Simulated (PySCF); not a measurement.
# NMR shielding calculation, with input and output: C₃H₁₁NOPSi (charge +1)

- system: C₃H₁₁NOPSi, charge +1, SMILES CN(C)C(=O)[SiH2][PH3+]
- method: GIAO PBE0/pcSseg-1 NMR shielding, non-relativistic, gas phase (PySCF 2.14.0)

The geometry comes from this level: GFN2-xTB, NEB image 2 of 0 to 8. It belongs to a series of runs on one base structure; here: NEB image 2 of 0 to 8. Figures and captions count atoms from 1; the log counts them from 0 in places.

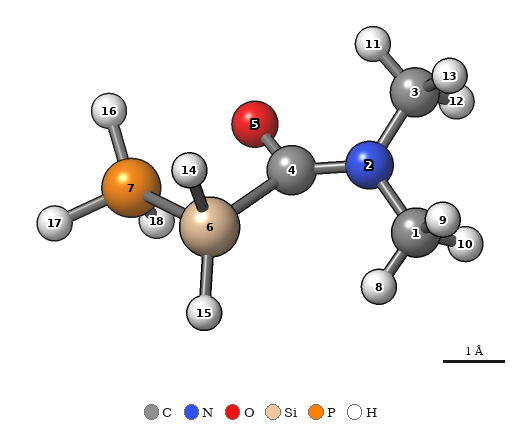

Figure 1. The structure (ball-and-stick view, seen at a tilt; atoms are numbered from 1 in the order of the input). Bond lengths as drawn: C–H 1.09 Å, C–N 1.32 to 1.45 Å, C–O 1.25 Å, C–Si 1.95 Å, H–P 1.37 to 1.40 Å, H–Si 1.46 to 1.47 Å and P–Si 2.30 Å.

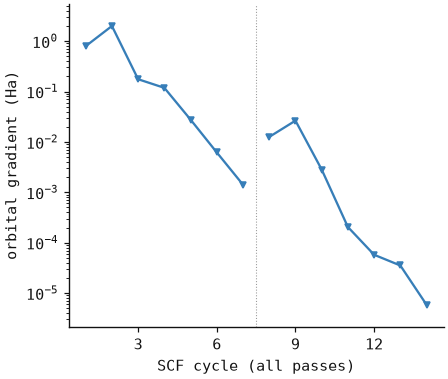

Figure 2. Convergence of the self-consistent field: orbital gradient against the SCF cycle. The dotted line marks the change from a coarse to the final integration grid. The first 7 cycles use a coarse grid, the final grid takes over at cycle 8, and the field converges after 14 cycles in all.

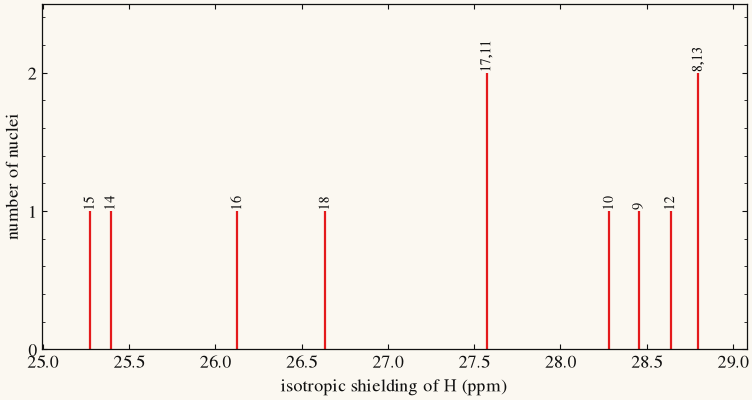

Figure 3. Isotropic shieldings of the hydrogen nuclei in this fixed geometry, labelled by atom number; shielding grows to the right, so chemical shift grows to the left. The least shielded is H15 (25.3 ppm), the most shielded H13 (28.8 ppm).

The input and output of the run follow.

Input file
```
{"job": {"kind": "nmr", "xc": "PBE0", "basis": "pcSseg-1", "pop": false}, "charge": 1, "multiplicity": 1}
C     -1.508500    -1.641800     0.104700
N     -1.151100    -0.251600     0.244500
C     -2.210400     0.629700     0.694000
C      0.078400     0.189000     0.090400
O      0.514700     1.252000     0.581600
Si     1.362400    -0.374400    -1.261300
P      2.713000     1.026200    -0.042600
H     -0.625400    -2.247100    -0.089200
H     -2.242100    -1.793700    -0.686900
H     -1.952000    -1.975100     1.046700
H     -1.859800     1.657800     0.643700
H     -2.526300     0.404400     1.711400
H     -3.060900     0.502800     0.022300
H      0.984500     0.395500    -2.450000
H      1.928400    -1.697100    -1.489200
H      2.616600     2.386500     0.081400
H      4.043300     0.939500    -0.461500
H      2.886600     0.603800     1.248500
```

The first line tells a small driver script what to run in PySCF; the rest is the geometry in Å.

Run as:
```bash
OMP_NUM_THREADS=1 python <driver script> task.json out
```

Output
```
coarse grid: 15480 points
cycle   1  E = -880.7202899077  dE =  1.144e+00  |g| = 7.946e-01  |ddm| = 3.695e+00
cycle   2  E = -880.0073534915  dE =  7.129e-01  |g| = 1.995e+00  |ddm| = 2.535e+00
cycle   3  E = -880.8405093828  dE = -8.332e-01  |g| = 1.753e-01  |ddm| = 2.124e+00
cycle   4  E = -880.8450080653  dE = -4.499e-03  |g| = 1.182e-01  |ddm| = 2.682e-01
cycle   5  E = -880.8481305210  dE = -3.122e-03  |g| = 2.766e-02  |ddm| = 9.940e-02
cycle   6  E = -880.8482779160  dE = -1.474e-04  |g| = 6.183e-03  |ddm| = 2.187e-02
cycle   7  E = -880.8482849549  dE = -7.039e-06  |g| = 1.412e-03  |ddm| = 4.255e-03
final grid: 138768 points
cycle   8  E = -880.8973167456  dE = -1.371e-05  |g| = 1.256e-02  |ddm| = 2.510e-02
cycle   9  E = -880.8972095319  dE =  1.072e-04  |g| = 2.642e-02  |ddm| = 2.853e-02
cycle  10  E = -880.8973471031  dE = -1.376e-04  |g| = 2.834e-03  |ddm| = 2.133e-02
cycle  11  E = -880.8973488133  dE = -1.710e-06  |g| = 2.050e-04  |ddm| = 2.097e-03
cycle  12  E = -880.8973488223  dE = -9.011e-09  |g| = 5.766e-05  |ddm| = 2.384e-04
cycle  13  E = -880.8973488227  dE = -4.325e-10  |g| = 3.531e-05  |ddm| = 7.017e-05
cycle  14  E = -880.8973488230  dE = -2.497e-10  |g| = 5.873e-06  |ddm| = 2.705e-05
converged SCF energy = -880.8973488230

GIAO shielding tensors (ppm)
atom      isotropic    diamagn.    paramagn.     s11        s22        s33       span
  0 C      146.085     247.513    -101.428    124.594    126.389    187.272     62.678
  1 N      112.920     334.694    -221.774    -24.143    173.970    188.934    213.077
  2 C      147.593     246.658     -99.064    120.488    137.469    184.822     64.333
  3 C        2.678     258.574    -255.896    -64.664    -10.034     82.732    147.396
  4 O     -164.645     406.913    -571.558   -459.335   -153.730    119.130    578.464
  5 Si     340.562     880.661    -540.099    176.340    383.313    462.033    285.694
  6 P      518.765     966.354    -447.589    477.310    532.997    545.988     68.678
  7 H       28.786      31.254      -2.469     24.516     28.662     33.179      8.663
  8 H       28.453      29.339      -0.887     24.925     25.756     34.677      9.752
  9 H       28.284      29.082      -0.799     24.273     26.223     34.356     10.083
 10 H       27.589      30.910      -3.321     22.895     27.498     32.374      9.478
 11 H       28.638      29.044      -0.406     24.630     26.112     35.172     10.542
 12 H       28.813      28.904      -0.091     24.417     26.661     35.360     10.943
 13 H       25.395      28.660      -3.265     22.941     24.440     28.804      5.863
 14 H       25.275      27.896      -2.621     20.552     24.479     30.796     10.243
 15 H       26.128      28.274      -2.146     21.053     24.126     33.205     12.151
 16 H       27.557      25.310       2.248     22.806     23.480     36.385     13.579
 17 H       26.638      29.175      -2.538     22.459     24.681     32.772     10.313
```

Summary

- outcome: converged
- total energy: −880.897349 hartree
- HOMO: −11.55 eV
- LUMO: −5.62 eV
- isotropic shielding, C: 2.7 to 147.6 ppm
- isotropic shielding, N: 112.9 ppm
- isotropic shielding, O: −164.6 ppm
- isotropic shielding, Si: 340.6 ppm
- isotropic shielding, P: 518.8 ppm
- hardware: 1 CPU thread, shared host
- wall time: 79 s
- peak memory: 0.85 GiB

Hardware used: one thread of Intel Xeon at 2.5 GHz. The machine was shared with other jobs.
